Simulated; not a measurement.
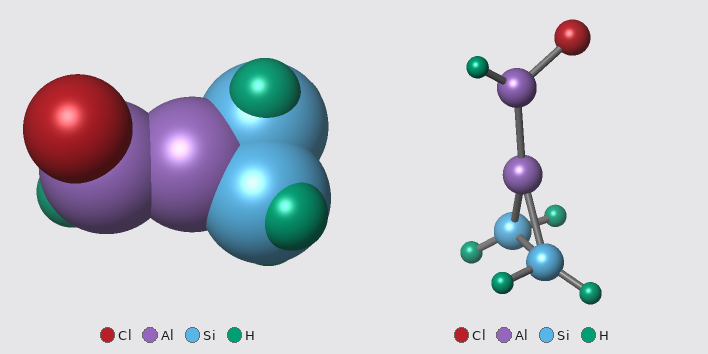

Two views of one molecule.

**What is the molecular formula?**

Al2ClH5Si2, 10 atoms: 2 aluminium, 1 chlorine, 5 hydrogen and 2 silicon.

**Write the SMILES.**

[Cl][AlH][Al]1[SiH2][SiH2]1

**Count the bonded pairs by element.**

4 Si–H, 2 Al–Si, 1 Al–Cl, 1 Al–Al, 1 Si–Si, 1 Al–H.

**Name functional groups in it.**

Among them: Si–H bond.

More results for the same structure follow; atom numbers are the same in all pictures, views and colours differ. The computed structure is the end point of a PBE0-D4/def2-TZVP optimisation.

### Shape

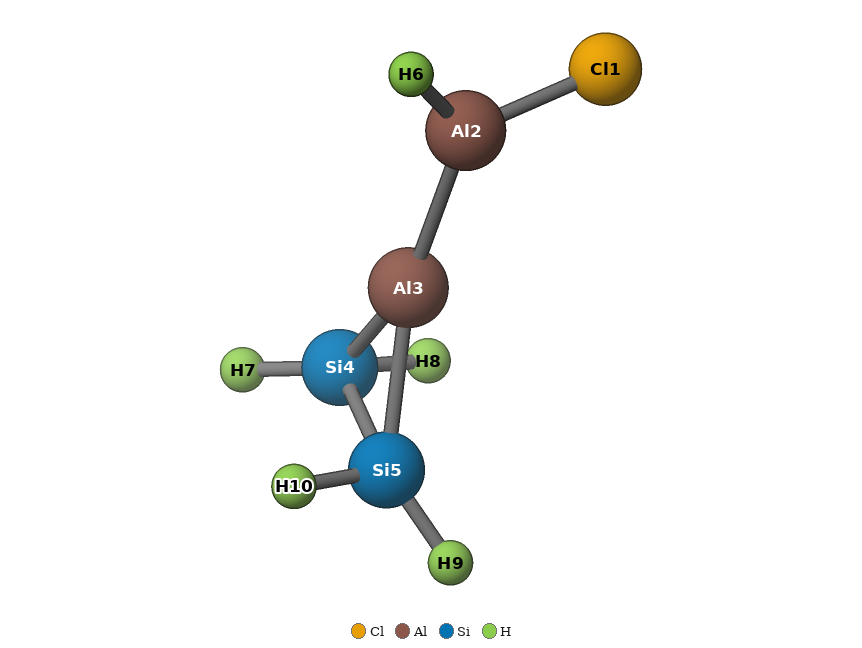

**Describe the coordination of atom 2.**

Al2 has 3 neighbours (Cl1 at 2.11, Al3 at 2.56, H6 at 1.58 Å); the arrangement is trigonal planar.

**What is the dihedral angle Cl1–Al2–Al3–Si4?**

74° in size, that is gauche.

### Dipole moment

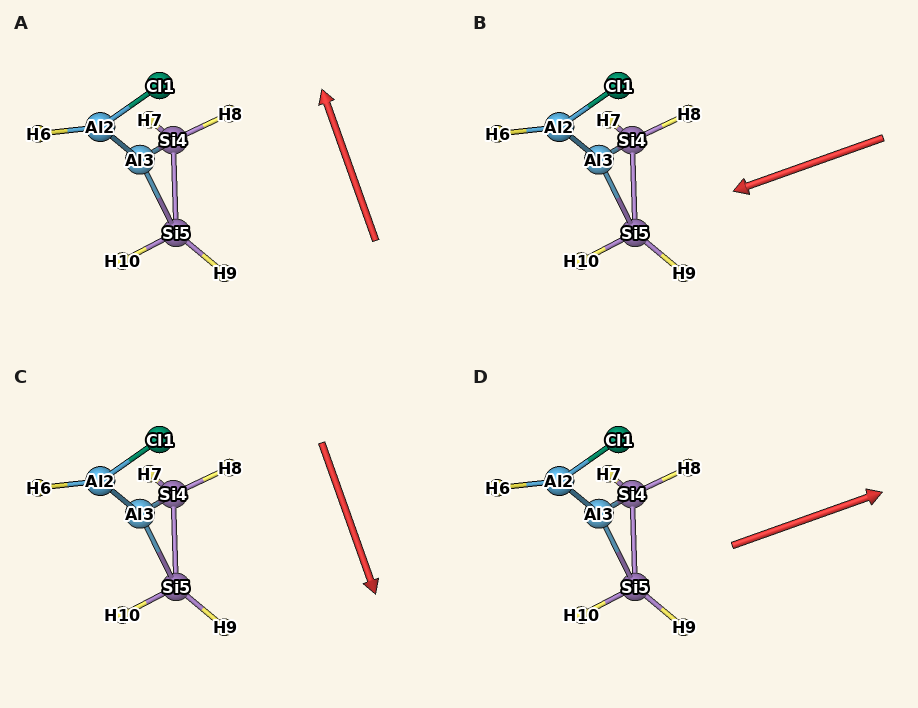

The same molecule four times, each with an arrow. Properties computed with RKS PBE0-D4/def2-TZVP.

**Which arrow points along the dipole moment, from the negative to the positive end?**

B. The dipole moment is 1.15 D; it points from the side of H8 to the side of H6, H10 (the outermost atoms at the two ends).

### Charges

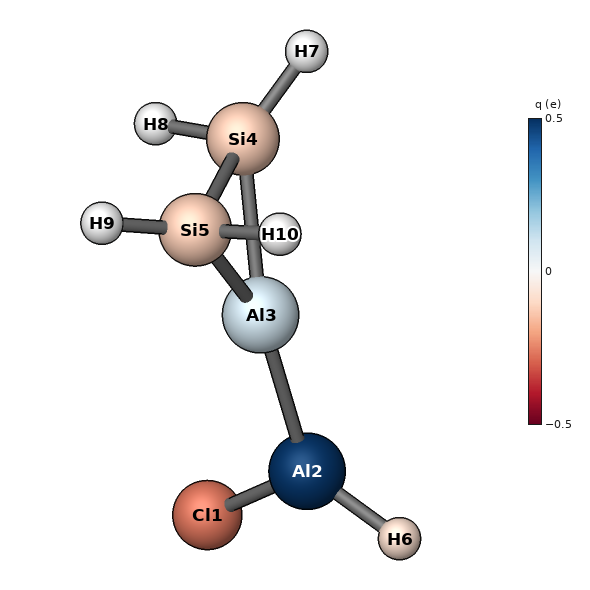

Atoms are coloured by their Mulliken charges. Method: RKS PBE0-D4/def2-TZVP.

**Which atom carries the highest charge (most positive or least negative)?**

Al2 (0.49 e).

**And the lowest?**

Cl1 (−0.26 e).

Give the Mulliken charges atom by atom.

```json
{"atom": "Cl1", "value (e)": "−0.26"}
{"atom": "Al2", "value (e)": "0.49"}
{"atom": "Al3", "value (e)": "0.10"}
{"atom": "Si4", "value (e)": "−0.12"}
{"atom": "Si5", "value (e)": "−0.12"}
{"atom": "H6", "value (e)": "−0.08"}
{"atom": "H7", "value (e)": "0.00"}
{"atom": "H8", "value (e)": "0.00"}
{"atom": "H9", "value (e)": "0.00"}
{"atom": "H10", "value (e)": "0.00"}
```

### Vibrations

Harmonic vibrations computed with RKS PBE0-D4/def2-TZVP at a stationary point of the same level.

**How many vibrational modes are there, and where do they lie?**

24 modes: 32, 40, 64, 114, 182, 238, 241, 344, 385, 404, 445, 497, 502, 528, 586, 619, 641, 876, 894, 1923, 2166, 2172, 2205, 2209 cm⁻¹.

Mulliken values depend strongly on the basis set and can even reverse the polarity of a bond.

Wall time of the runs with 10 atoms in the input: PBE0-D4/def2-TZVP relaxation, 21 s; PBE0-D4/def2-TZVP vibrational analysis, 1.8 min. They ran on 4 threads (processor not recorded). The times give a sense of scale, and aren't a controlled comparison. The program was a development build.
